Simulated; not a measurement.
# CH3Cl3HfO (SMILES C[O][Hf]([Cl])([Cl])[Cl]): what the fields show

```yaml
atoms:
  - { symbol: C, position_ang: [-1.0946, -0.4797, -1.2509] }
  - { symbol: O, position_ang: [-0.2109, -0.0943, -0.2417] }
  - { symbol: Hf, position_ang: [0.9730, 0.4261, 1.1119] }
  - { symbol: Cl, position_ang: [1.9916, -1.4941, 1.9826] }
  - { symbol: Cl, position_ang: [2.5776, 1.8553, 0.1817] }
  - { symbol: Cl, position_ang: [-0.2470, 1.5339, 2.7753] }
  - { symbol: H, position_ang: [-1.0674, -1.5653, -1.3741] }
  - { symbol: H, position_ang: [-2.1115, -0.1755, -0.9905] }
  - { symbol: H, position_ang: [-0.8108, -0.0062, -2.1942] }
```

Geometry: PBE0-D4/def2-TZVP; core potentials replace the inner electrons of Hf.

The calculation used RKS PBE0-D4/def2-TZVPP.

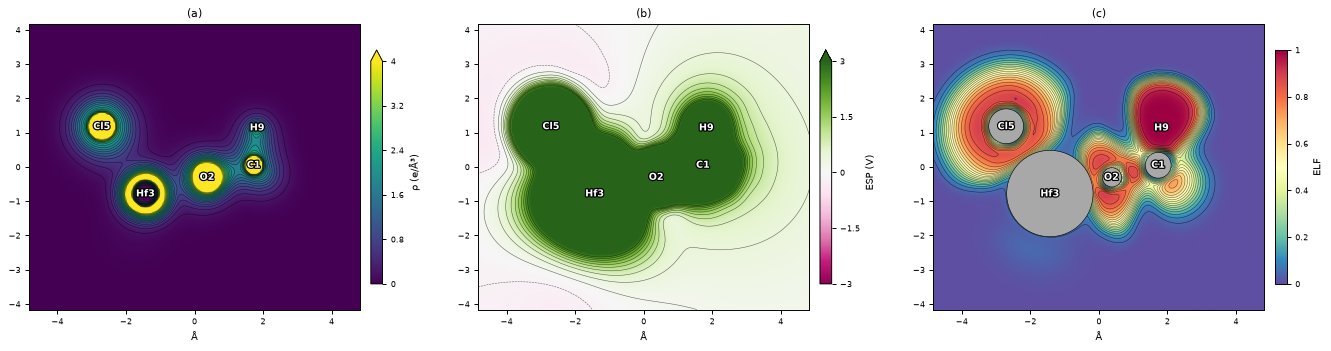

Figure 1. (a) electron density; (b) electrostatic potential; (c) ELF on the plane of atoms O2, Hf3 and Cl5. Grey discs cover the atomic cores in the ELF map.

Read the bonding off the picture.

Answer.
- The section cuts through C, O, Hf, Cl and H sites.
- C–O (1.40 Å): ρ is about 2.1 e/Å³ halfway, with its minimum of 1.7 e/Å³ about 0.5 Å from C; the ELF peaks at about 0.85 between the atoms (a polar covalent bond).
- Hf–O (1.87 Å): ρ is about 0.99 e/Å³ halfway; the ELF peaks at about 0.80 in the valence shell of O, 0.5 Å from its nucleus, and drops to about 0.20 between the two atoms.
- Hf–Cl (2.34 Å): ρ at the midpoint is about 0.62 e/Å³; the ELF peaks at about 0.85 in the valence shell of Cl, 0.8 Å from its nucleus, and is about 0.35 at the midpoint.
- C–H (1.09 Å): the density is about 2.1 e/Å³ at the midpoint; the ELF climbs to about 1 towards the hydrogen, as it does in any bond to H: an ordinary covalent bond to hydrogen.
- In this plane, outside the dense part of the molecule, the potential is most negative (−0.4 V) near Cl5.

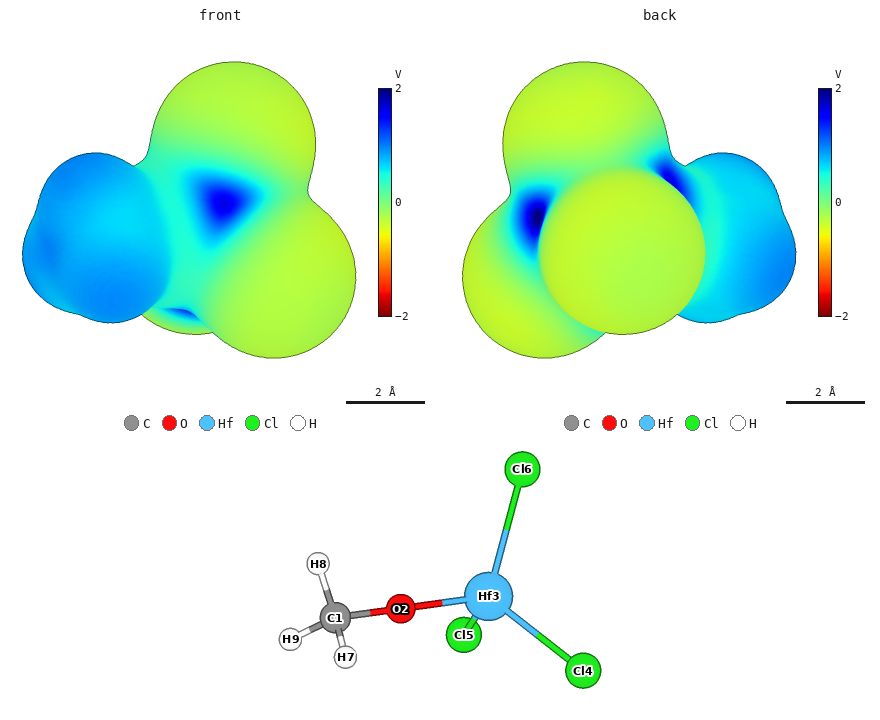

Figure 2. The electrostatic potential painted on the density surface at 0.001 e/bohr³, seen from the front and from behind; the colour scale runs from red (negative) to blue (positive). The bare structure is drawn below in the same view.

Where is the surface potential most negative and most positive?

Answer. The most negative region (about −0.4 V) lies over Cl4, Cl5 and Cl6, the most positive (about +1.7 V) over Hf3.

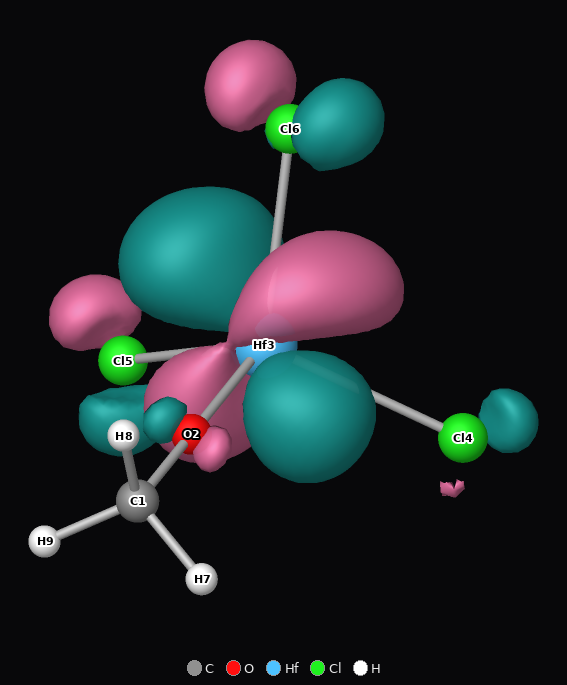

Figure 3. The LUMO at ±0.15 Å⁻³ᐟ² (teal and pink are the two phases), seen at an oblique angle.

Where does this orbital lie, and at what energy?

Answer. By Hirshfeld shares it lies mainly on Hf3 (about 65 %), Cl4 (about 10 %), Cl6 (about 10 %) and Cl5 (about 10 %). It is one of a degenerate set, so its orientation is arbitrary. Its energy is −1.28 eV.

The PBE0-D4/def2-TZVPP single point behind this (9 atoms in its input) took 13 s (wall time) on 2 threads (processor not recorded). Launch command: `dft run in.yaml --threads 2 --pin off --events-out ev --progress --plain --max-ram 32768MiB --backend cpu`. The program was a development build.
